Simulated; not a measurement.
# C4H7BO2S (SMILES OB(O)C1=CSCC1): what the fields show

The calculation's input:

```
crystal:
  periodic: [false, false, false]
  atoms:
    - symbol: C
      position_ang: [0.215343, -0.891943, 0.859651]
    - symbol: C
      position_ang: [-0.710006, -0.450765, 1.735955]
    - symbol: C
      position_ang: [1.591788, 0.284321, 2.512694]
    - symbol: C
      position_ang: [1.621308, -0.764850, 1.400790]
    - symbol: B
      position_ang: [-0.153852, -1.550006, -0.494499]
    - symbol: O
      position_ang: [0.871284, -2.012072, -1.276063]
    - symbol: O
      position_ang: [-1.474893, -1.637439, -0.843591]
    - symbol: S
      position_ang: [-0.101405, 0.247991, 3.216987]
    - symbol: H
      position_ang: [0.604320, -2.419119, -2.104795]
    - symbol: H
      position_ang: [-1.648404, -2.051918, -1.692617]
    - symbol: H
      position_ang: [-1.791118, -0.515716, 1.591895]
    - symbol: H
      position_ang: [2.320471, 0.098828, 3.313502]
    - symbol: H
      position_ang: [1.760414, 1.297355, 2.113979]
    - symbol: H
      position_ang: [2.351909, -0.494824, 0.622969]
    - symbol: H
      position_ang: [1.940596, -1.745752, 1.800719]
basis:
  gaussian:
    orbitals: def2-SVPD
output: {forces: true, orbitals: {seedname: orbitals}}
hamiltonian:
  xc: {name: PBE0}
```

Launched as:

```sh
dft run input.yaml --threads 4 --pin off --max-ram 7830MiB --events-out events.jsonl --progress --plain --runs-dir runs
```

Geometry: PBE0-D3(BJ)/def2-SVP.

Method: isolated molecule in a Gaussian basis; Kohn-Sham density functional theory, functional PBE0.

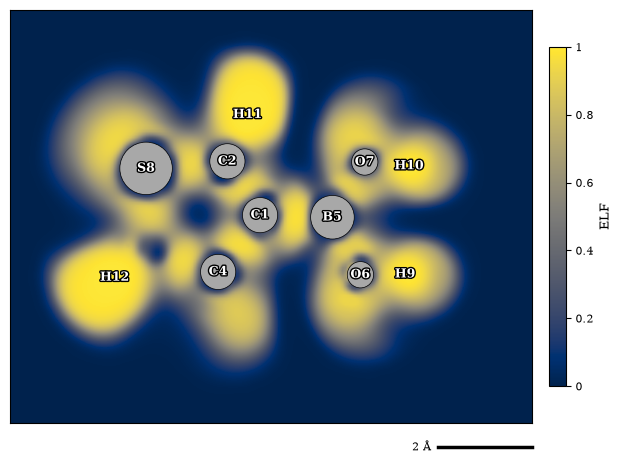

Figure 1. ELF on the plane of atoms B5, O7 and H10. Grey discs cover the atomic cores.

Question: Read the bonding off the picture.

Answer: Atoms in the plane: C, B, O, S and H. C–C (1.35 Å): the ELF peaks at about 0.90 between the atoms: localised, covalent bonding. B–O (1.37 Å): the ELF peaks at about 0.90 between the atoms, as expected for a polar covalent bond. C–B (1.55 Å): the ELF peaks at about 1 between the atoms; a covalent bond. C–S (1.75 Å): the ELF peaks at about 0.95 between the atoms, as expected for a covalent bond. O–H (0.96 Å): the ELF climbs to about 1 towards the hydrogen, as it does in any bond to H; an ordinary covalent bond to hydrogen. The ELF also peaks beside O6, S8 and O7, away from the bonds: lone-pair regions.

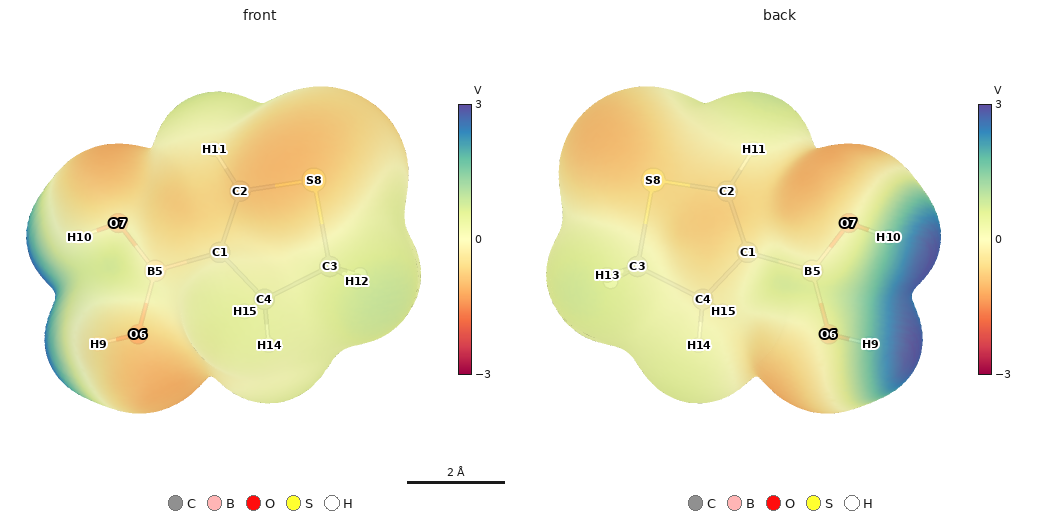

Figure 2. The molecular electrostatic potential painted on the density surface at 0.002 e/bohr³, seen from the front and from behind; red is negative and blue positive.

Question: Which sites attract a positive test charge, and which a negative one?

Answer: A positive charge is drawn to the negative regions and a negative charge to the positive ones. The most negative region (about −1.1 V, or −25 kcal/mol for a unit charge) lies over O6 and O7, the most positive (about +2.9 V, or +67 kcal/mol for a unit charge) over H9 and H10.

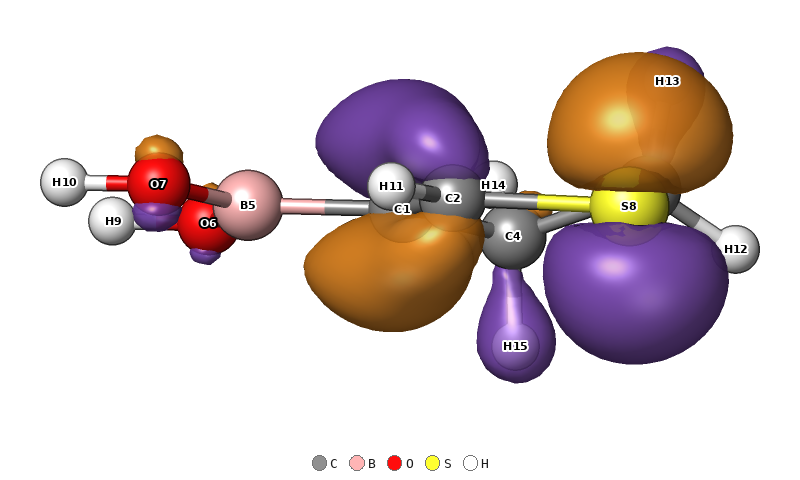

Figure 3. One frontier orbital at ±0.15 Å⁻³ᐟ² (orange and purple are the two phases), seen from one side.

Question: Which orbital is it: HOMO or LUMO?

Answer: The HOMO, at −5.88 eV. Its weight (Hirshfeld) is mainly on S8 (about 45 %), C1 (about 20 %) and C2 (about 10 %).

Run time: the run behind this (15 atoms in its input) needed 7.2 s of wall time on 4 threads of Arm Neoverse V1. The host was shared, and the program was a development build.
